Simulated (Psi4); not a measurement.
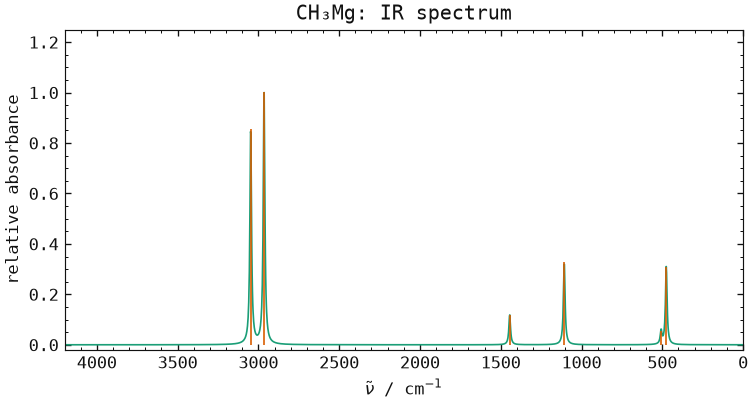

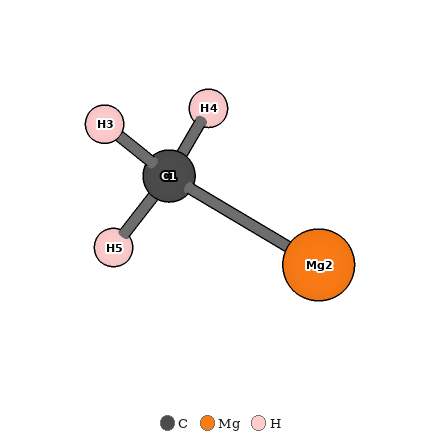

Infrared spectrum of CH₃Mg, SMILES [CH3][Mg], doublet. Unscaled harmonic wavenumbers and double-harmonic intensities, TPSS/6-311G(d,p) (dispersion D4), Psi4, at a geometry relaxed at this level, isolated molecule. Modes within 2 cm⁻¹ of each other count as one line, with their intensities summed. Lorentzian lines of 12 cm⁻¹ full width. Close modes add up in the curve.

### Which lines are the most intense?

2964.8 cm⁻¹ (46.7 km/mol), 3047.5 cm⁻¹ (39.9 km/mol) and 1106.8 cm⁻¹ (15.2 km/mol).

### List the modes.

```tsv
cm⁻¹	km/mol
475.4	14.4
507.4 (×2)	2.5
1106.8	15.2
1444.5 (×2)	5.6
2964.8	46.7
3047.5 (×2)	39.9
```

Time and hardware: the Psi4 run behind this (5 atoms in its input) took 8.3 min on one thread of Intel Xeon Platinum 8259CL (Skylake/Cascade Lake). The host was shared, so the time is rough.
